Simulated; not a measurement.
# 1T-MgBr₂ 4 layers from above and from the side

1T-MgBr₂ 4 layers; a = 3.821 Å in the plane. This is the relaxed structure, by PBE with D3(BJ) dispersion.

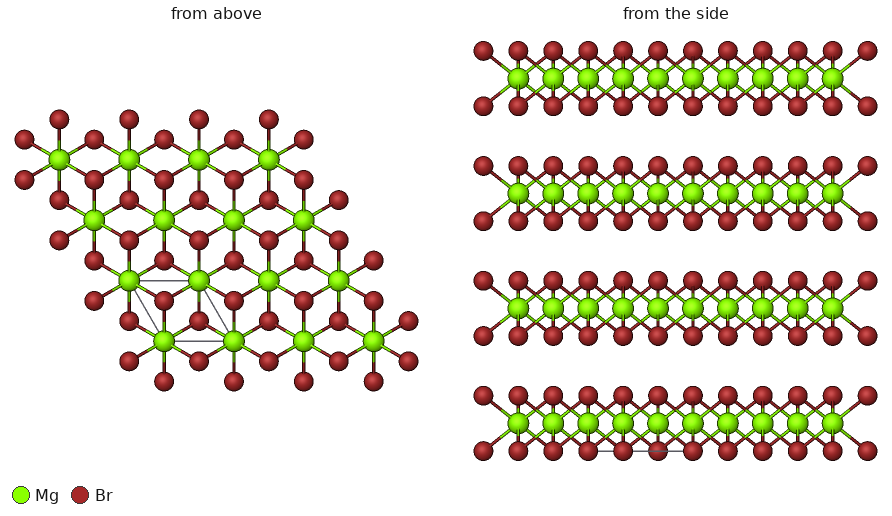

Four layers lie on one another. The gap between them, from the highest nuclei of one to the lowest of the next, measures 3.26 or 3.27 Å, and no bonds cross it. The closest atoms on its two sides are 3.94 Å apart. Around each Mg lie six Br, at the corners of an octahedron, 2.67–2.68 Å away. Seen from above, the upper and lower neighbours of Mg show at different places, turned by about 60°, which tells the octahedron from a prism.

Run time: 3.9 min on 4 threads of Arm Neoverse V1, shared host (cell relaxation, PBE-D3(BJ), MgBr2, 12 atoms, k-mesh 12×12×1, cutoff 420 eV).
